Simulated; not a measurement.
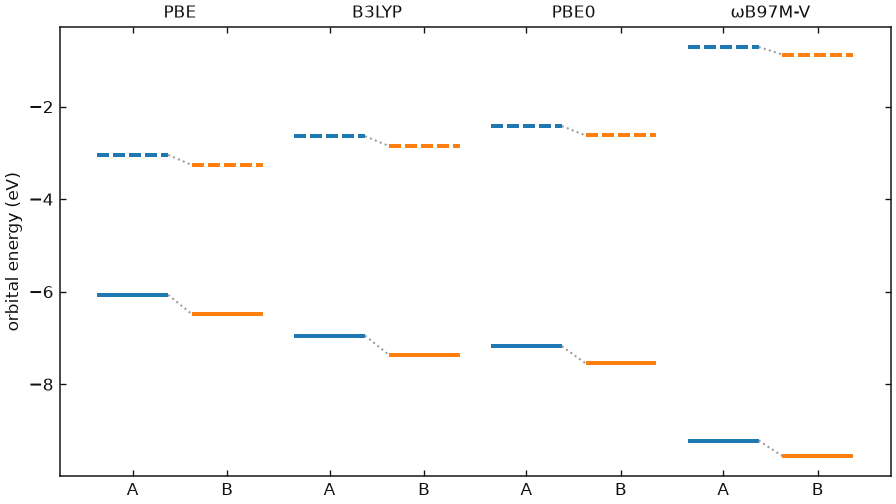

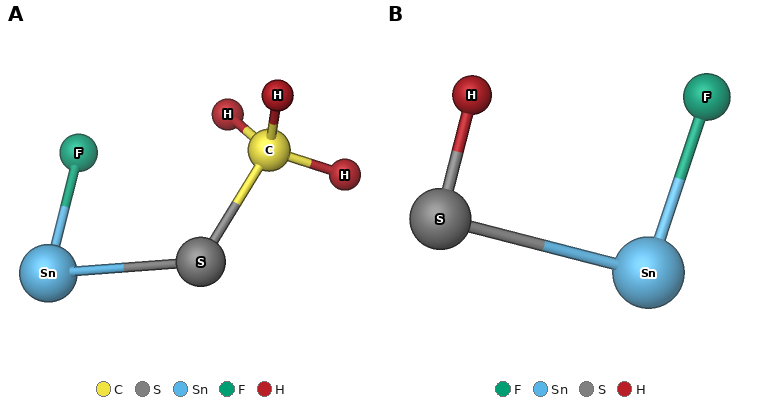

One change: A, CH₃FSSn (SMILES C[S][Sn][F]), becomes B, SnHSF (SMILES [F][Sn][SH]). CH₃ on S is replaced by H. HOMO (solid) and LUMO (dashed) computed in def2-TZVPP at PBE0-D4/def2-TZVP geometries, both minima by their frequencies, gas phase.

> What does the change do to HOMO and LUMO?

PBE: the HOMO falls by 0.41 eV, the LUMO falls by 0.22 eV, and the separation goes from 3.02 to 3.22 eV. B3LYP: the HOMO falls by 0.41 eV, the LUMO falls by 0.21 eV, and the separation goes from 4.31 to 4.51 eV. PBE0: the HOMO falls by 0.37 eV, the LUMO falls by 0.20 eV, and the separation goes from 4.76 to 4.93 eV. ωB97M-V: the HOMO falls by 0.34 eV, the LUMO falls by 0.16 eV, and the separation goes from 8.51 to 8.68 eV.

> Do the functionals agree on the effect?

They agree on the direction for both levels; the HOMO shift lies between −0.41 and −0.34 eV and the LUMO shift between −0.22 and −0.16 eV, while the separations themselves differ by up to 5.5 eV between functionals.

Known limits of this run: core potentials past krypton; spin-orbit coupling is left out, and with Sn it can shift these values; one conformer of each flexible molecule.
